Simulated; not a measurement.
**C2H4BLi (charge +1, doublet): density, localisation and related maps**

```yaml
atoms:
  - { symbol: C, position_ang: [0.5919, 1.7776, -1.2344] }
  - { symbol: C, position_ang: [-0.9711, -0.6280, -1.3518] }
  - { symbol: B, position_ang: [-0.1647, 0.5803, -1.3098] }
  - { symbol: Li, position_ang: [-0.4849, 2.9944, 0.1469] }
  - { symbol: H, position_ang: [1.5202, 1.7670, -0.6582] }
  - { symbol: H, position_ang: [0.6024, 2.4725, -2.0760] }
  - { symbol: H, position_ang: [-0.5659, -1.5988, -1.0784] }
  - { symbol: H, position_ang: [-2.0045, -0.6355, -1.6873] }
```

Geometry: B3LYP-D3(BJ)/6-311G**.

Theory: isolated molecule in a Gaussian basis; Kohn-Sham density functional theory, functional PBE0.

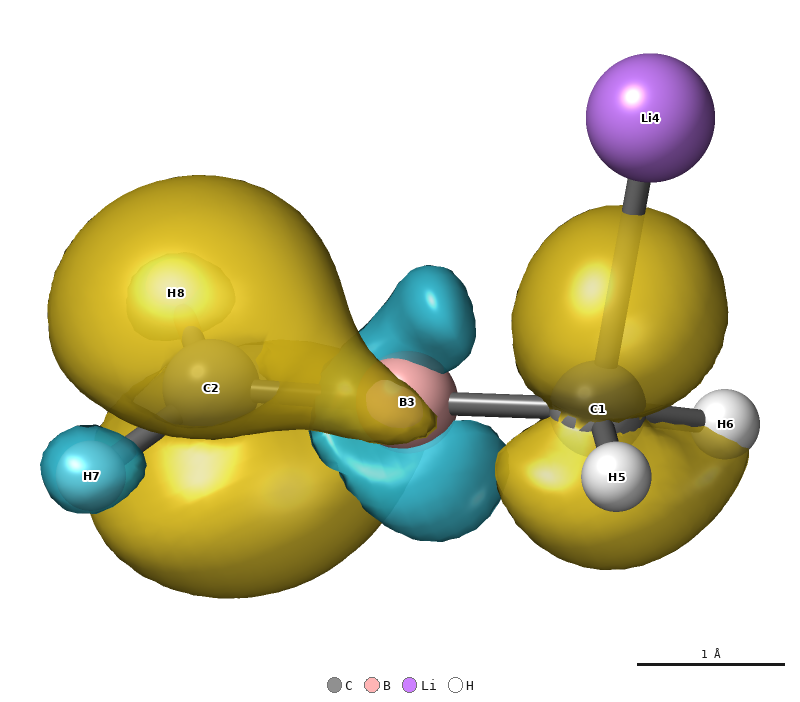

Figure 1. Isosurfaces of the spin density at +0.02 (yellow) and −0.02 e/Å³ (cyan), seen at a tilt.

Where is the unpaired spin?

Answer. The unpaired spin (1 electron) lies mostly on C2 (about 0.6), C1 (about 0.2) and B3 (about 0.1), in electrons by Hirshfeld's partition.

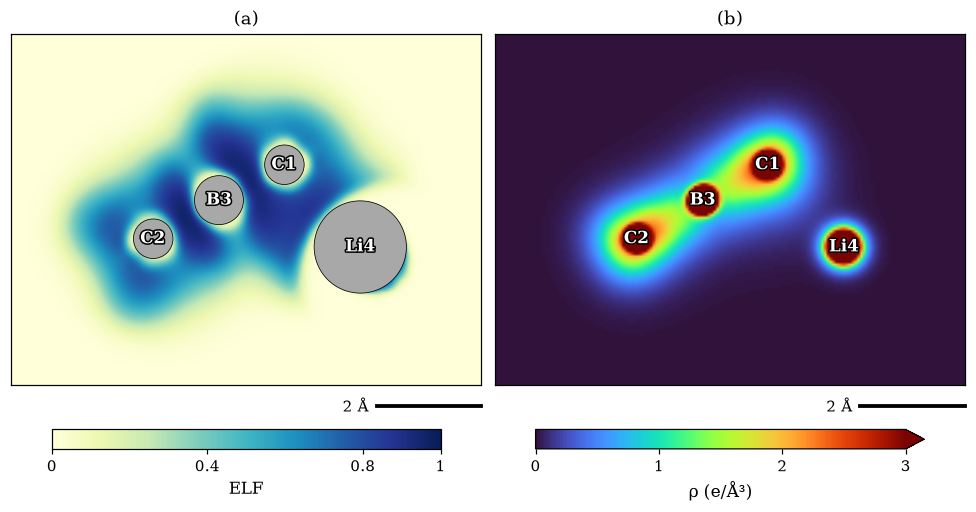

Figure 2. (a) electron localisation function; (b) total electron density on the plane of atoms B3, C1 and Li4. Grey discs cover the atomic cores in the ELF map.

What do the fields say about this system?

Answer. Atoms in the plane: C, B and Li. C–B (1.42 Å): ρ is about 1.8 e/Å³ halfway; the ELF peaks at about 0.95 between the atoms: localised, covalent bonding. C–Li (2.13 Å): ρ is about 0.31 e/Å³ halfway; the ELF peaks at about 0.85 in the valence shell of C, 0.9 Å from its nucleus, and is about 0.80 at the midpoint.

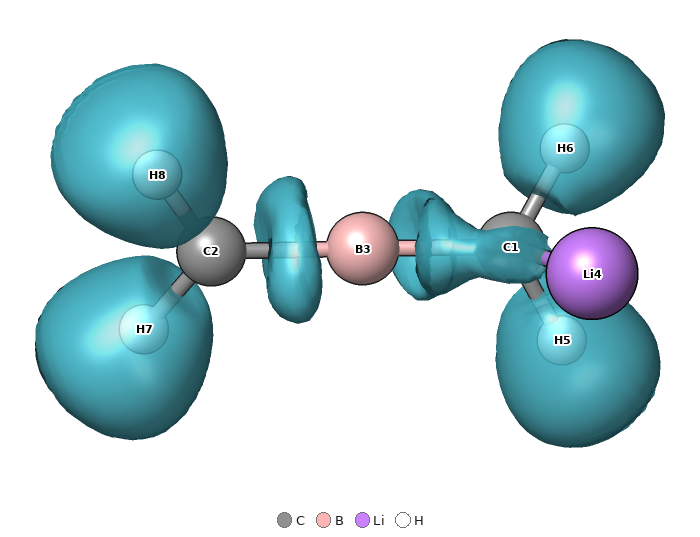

Figure 3. Isosurface of the ELF at 0.85 (cyan), seen from one side. Core shells and regions of very low density are left out.

Identify the bonds, lone pairs and shells in this picture.

Answer. The surface consists of two regions between bonded B–C atoms (shared pairs) and four regions around hydrogen nuclei.

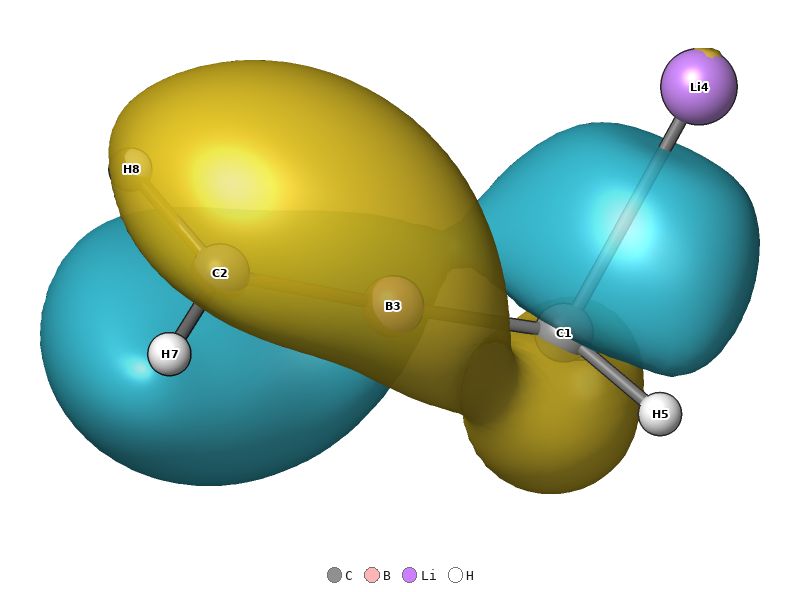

Figure 4. The LUMO (β) at ±0.1 Å⁻³ᐟ² (yellow and cyan are the two phases), seen at a tilt.

What is the character of this orbital?

Answer. Its weight (Hirshfeld) is mainly on C2 (about 45 %), B3 (about 25 %) and C1 (about 15 %). Its energy is −7.93 eV.

Timing: the run behind this (8 atoms in its input) took 5.4 s of wall time on 2 threads of Arm Neoverse V1. The command was `dft run input.yaml --threads 2 --pin off --max-ram 4350MiB --events-out events.jsonl --progress --plain --runs-dir runs`. The host was shared with other jobs. The program was a development build.
